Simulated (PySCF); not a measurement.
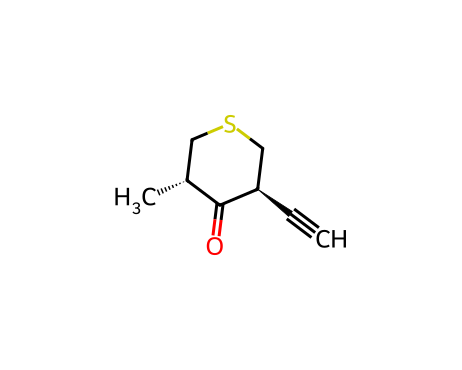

A structural formula.

Write the SMILES.

Answer. C#C[C@@H]1CSC[C@@H](C)C1=O

What is the molecular formula?

Answer. C8H10OS.

An optimisation with PBE0-D3(BJ)/def2-SVP gave a structure of which point group?

Answer. C1.

The parts below concern this one geometry. Atoms keep their numbers from picture to picture. Computed geometry: PBE0-D3(BJ)/def2-SVP optimisation. No frequency run is at hand to confirm it as a minimum.

### Shape

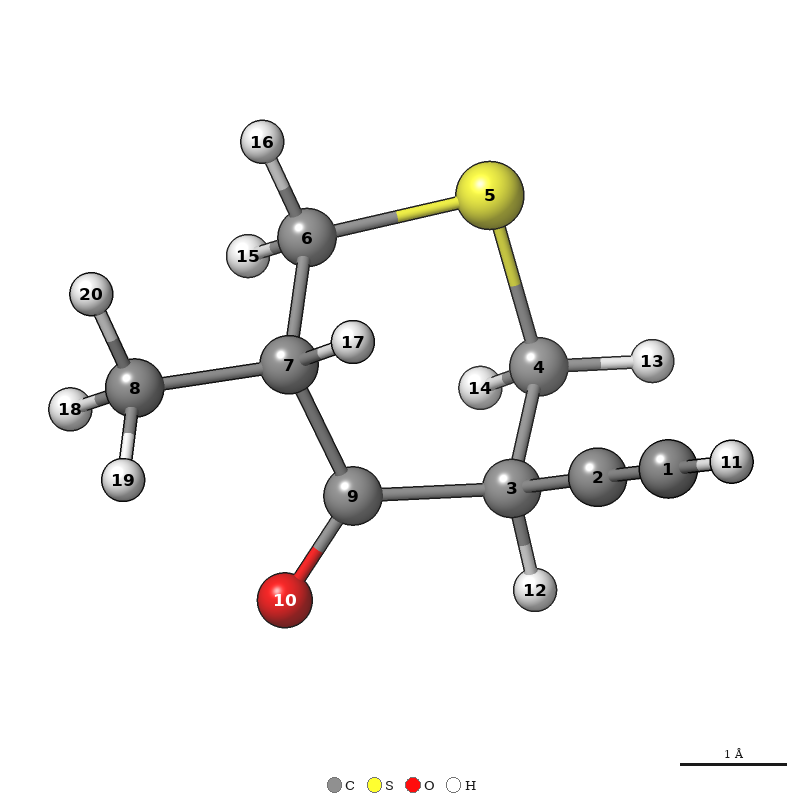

Atoms carry their numbers in the input. No frequency run is at hand to confirm it as a minimum.

Give the bond lengths. Leave out bonds to hydrogen.

```
  bond  length (Å)   order
 C1–C2       1.211  triple
 C2–C3       1.457  single
 C3–C4       1.540  single
 C3–C9       1.539  single
 C4–S5       1.807  single
 S5–C6       1.809  single
 C6–C7       1.537  single
 C7–C8       1.518  single
 C7–C9       1.517  single
C9–O10       1.204  double
```

### Charges

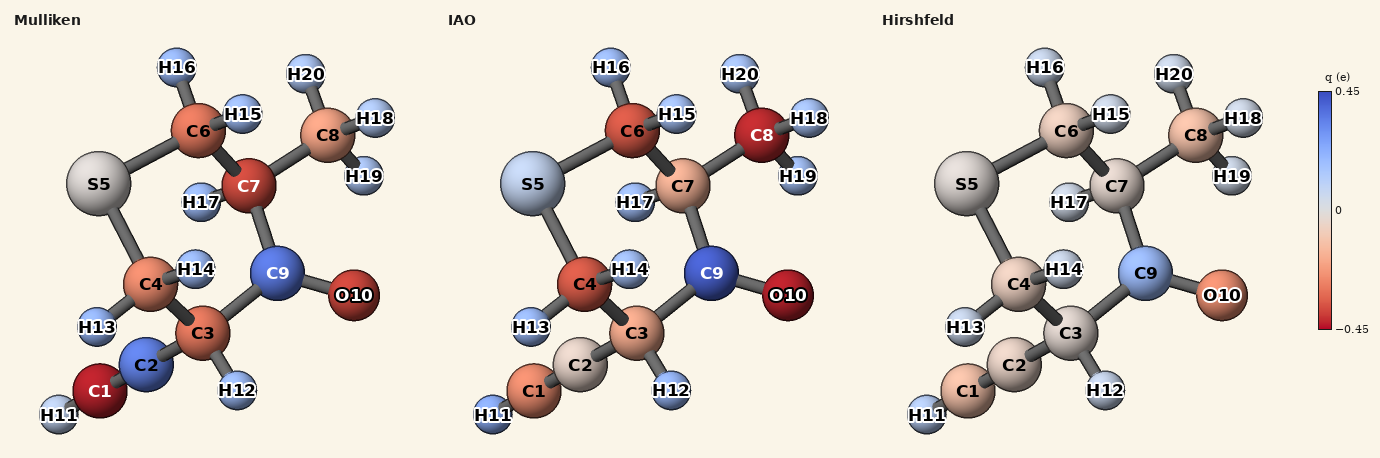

Atomic charges of one calculation by 3 schemes, on one colour scale. No frequency run is at hand to confirm it as a minimum. Computed with PBE0/pcSseg-1 in chloroform (IEF-PCM) (PySCF 2.14.0).

On which atom do the schemes disagree most?

Answer. On C2 (from −0.05 to 0.33 e).

List the charges (e), one line for each set of equivalent atoms.

```json
{"atom": "C1", "Mulliken": "−0.42", "IAO": "−0.24", "Hirshfeld": "−0.12"}
{"atom": "C2", "Mulliken": "0.33", "IAO": "−0.04", "Hirshfeld": "−0.05"}
{"atom": "C3", "Mulliken": "−0.29", "IAO": "−0.18", "Hirshfeld": "−0.03"}
{"atom": "C4", "Mulliken": "−0.25", "IAO": "−0.34", "Hirshfeld": "−0.06"}
{"atom": "S5", "Mulliken": "−0.01", "IAO": "0.07", "Hirshfeld": "−0.02"}
{"atom": "C6", "Mulliken": "−0.28", "IAO": "−0.34", "Hirshfeld": "−0.07"}
{"atom": "C7", "Mulliken": "−0.37", "IAO": "−0.16", "Hirshfeld": "−0.03"}
{"atom": "C8", "Mulliken": "−0.20", "IAO": "−0.41", "Hirshfeld": "−0.12"}
{"atom": "C9", "Mulliken": "0.35", "IAO": "0.40", "Hirshfeld": "0.18"}
{"atom": "O10", "Mulliken": "−0.37", "IAO": "−0.42", "Hirshfeld": "−0.24"}
{"atom": "H11", "Mulliken": "0.08", "IAO": "0.22", "Hirshfeld": "0.11"}
{"atom": "H12", "Mulliken": "0.18", "IAO": "0.19", "Hirshfeld": "0.06"}
{"atom": "H13", "Mulliken": "0.19", "IAO": "0.18", "Hirshfeld": "0.06"}
{"atom": "H14", "Mulliken": "0.17", "IAO": "0.16", "Hirshfeld": "0.05"}
{"atom": "H15", "Mulliken": "0.16", "IAO": "0.15", "Hirshfeld": "0.04"}
{"atom": "H16", "Mulliken": "0.18", "IAO": "0.17", "Hirshfeld": "0.06"}
{"atom": "H17", "Mulliken": "0.17", "IAO": "0.16", "Hirshfeld": "0.04"}
{"atom": "H18", "Mulliken": "0.12", "IAO": "0.14", "Hirshfeld": "0.04"}
{"atom": "H19", "Mulliken": "0.13", "IAO": "0.15", "Hirshfeld": "0.04"}
{"atom": "H20", "Mulliken": "0.13", "IAO": "0.14", "Hirshfeld": "0.05"}
```

### NMR shielding

The questions are on isotropic NMR shieldings of the H atoms. No frequency run is at hand to confirm it as a minimum. Level of theory: GIAO PBE0/pcSseg-1 NMR shielding, non-relativistic, IEF-PCM methanol (PySCF 2.14.0).

Give the isotropic NMR shieldings of the H atoms atom by atom.

```csv
atom,σ (ppm)
H11,28.53
H12,27.80
H13,28.29
H14,28.11
H15,28.69
H16,28.52
H17,28.07
H18,30.32
H19,30.09
H20,30.34
```

### Electronic properties

No frequency run is at hand to confirm it as a minimum. Properties computed with PBE0/pcSseg-1 in chloroform (IEF-PCM) (PySCF 2.14.0).

Computed properties:

- dipole moment: 1.36 D
- HOMO energy (Kohn–Sham orbital): −6.73 eV
- LUMO energy (Kohn–Sham orbital): −0.92 eV
- HOMO–LUMO gap: 5.81 eV

Mulliken values depend strongly on the basis set and can even reverse the polarity of a bond.

Wall-clock times with 20 atoms in the input: PBE0/pcSseg-1 NMR shielding (2 runs), 1.8 to 2.1 min each; PBE0-D3(BJ)/def2-SVP geometry optimisation, 3.7 min. They ran on one thread (processor not recorded). Each time covers all that its run computed.
